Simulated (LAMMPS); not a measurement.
# How amorphous Si₇Ge₃ is made in a simulation

120 atoms are held at 3500 K as a melt and then, over the shaded 28 ps, cooled to 700 K at 100 K/ps at fixed volume, with Tersoff's potential (1989) in LAMMPS; the cell has 3.16 g/cm³. Dots are single snapshots, and so few atoms make the temperature jump about.

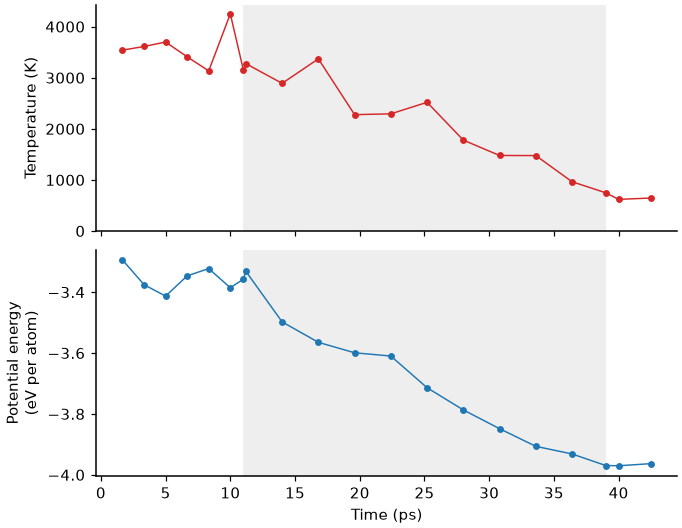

From the melt to the end the potential energy falls by 0.60 eV per atom. Atoms that swing about fixed places lose 3/2 k_B of it for each kelvin, 0.37 eV from the mean 3530 K of the melt to 632 K; the other 0.23 eV goes with the change of structure, and with the wider swings of a melt. 100 K/ps is 1 × 10¹⁴ K/s, far faster than a laboratory can cool a melt.

The run (LAMMPS, preparing the cell, Si7Ge3, 120 atoms) took 9.1 s on 1 thread of Arm Neoverse V2, shared host.
